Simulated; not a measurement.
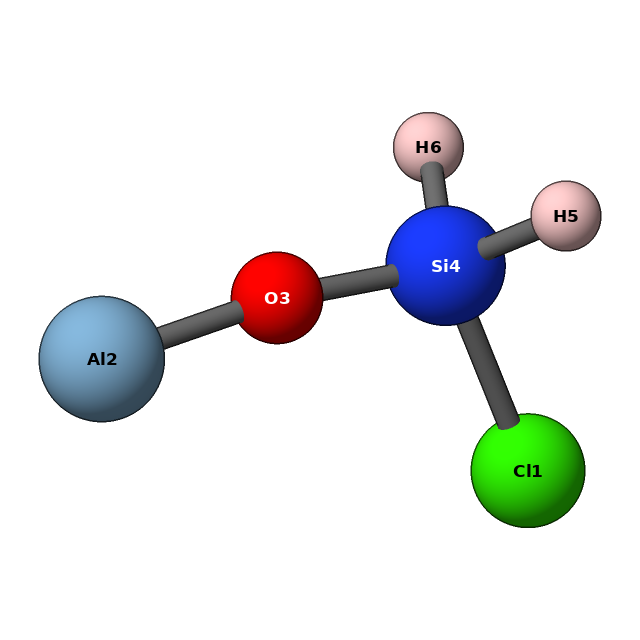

The questions are on Mulliken charges. The geometry was computed by an optimisation with PBE0-D4/def2-TZVP. No frequency run is at hand to confirm it as a minimum. Method: RKS PBE0-D4/def2-TZVP.

List the Mulliken charges.

```csv
atom,value (e)
Cl1,−0.26
Al2,0.21
O3,−0.29
Si4,0.40
H5,−0.03
H6,−0.03
```

Mulliken values depend strongly on the basis set and can even reverse the polarity of a bond.

The PBE0-D4/def2-TZVP run behind this (6 atoms in its input) took 22 s (wall time) on 2 threads of Arm Neoverse V2. The host was shared, and the program was a development build.
